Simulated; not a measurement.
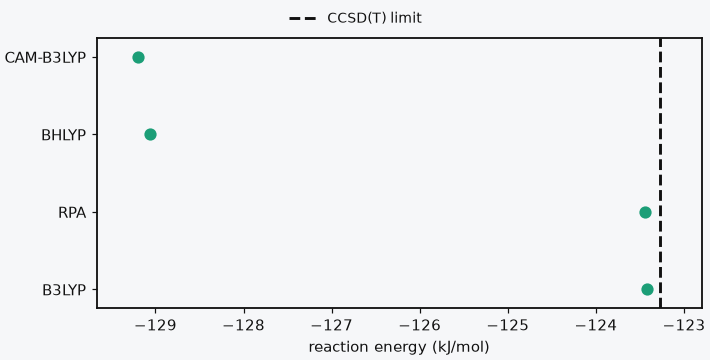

Electronic reaction energy of AlBSiH₆ ([BH2][AlH][SiH3]) + NH₃ (N) → AlSiNH₆ ([NH2][AlH][SiH3]) + BH₃ (B) (SMILES in brackets) at several levels (functionals in def2-TZVPP unless a basis is named), isolated molecules at PBE0-D4 triple-zeta geometries, minima by their frequencies, no zero-point or thermal terms. The line is frozen-core CCSD(T) at the basis limit (MP2 extrapolated from triple and quadruple zeta, plus CCSD(T) less MP2 in a smaller set). RPA holds a correlation term that converges slowly with the basis, so part of the distance to the limit is basis error.

Q: What do zero-point energy and temperature add?

A: Zero-point change −3.5 kJ/mol; at 298.15 K and 1 bar the CCSD(T) limit plus thermal terms gives an enthalpy of reaction of −128.2 and a free energy of −122.5 kJ/mol (harmonic PBE0-D4 modes, ideal gas).

Q: Give the values.

A:
| level | kJ/mol | less CCSD(T) limit |
| --- | --- | --- |
| CAM-B3LYP | −129.2 | −5.9 |
| BHLYP | −129.1 | −5.8 |
| RPA | −123.4 | −0.2 |
| B3LYP | −123.4 | −0.1 |
| CCSD(T) limit | −123.3 | 0.0 |
